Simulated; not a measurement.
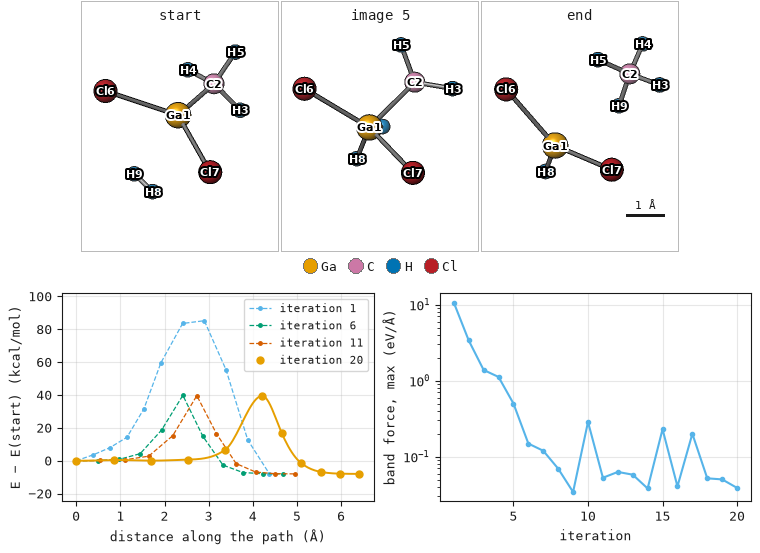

A search for the minimum-energy path of CH5Cl2Ga, made up at the start of CH3Cl2Ga and H2 by the nudged elastic band. Images are numbered from 0 (start) to 10 (end). The plot follows the band through its iterations. Style: ball-and-stick. Shown from a free direction.

Method: RKS r2SCAN/def2-SVP. Set-up: 9 movable images; climbing image; force threshold 0.05 eV/Å; iteration limit 60; starting path through a guess of the saddle point.

**How did the profile develop, and is the result final?**

The run is converged, with reservations. The band converged in 20 iterations. The largest component of the band force went from 11 to 0.039 eV/Å. The climbing image converged on the top of the path. Its vibrational analysis gives one imaginary mode (1497i cm⁻¹), as a transition state must have. The first iteration put the highest image at 85.2 kcal/mol. The highest point, image 5, lies 39.5 kcal/mol above the start and 47.5 kcal/mol above the end; the end is at −8.0 kcal/mol relative to the start.

Limits of the set-up: the start holds two separate molecules, 2.6 Å apart at their closest, whose relative position is a soft coordinate and is computed without a dispersion correction.

The run took 5.9 min on 4 threads of Arm Neoverse V1, with other jobs on the host, peak memory 0.22 GiB.
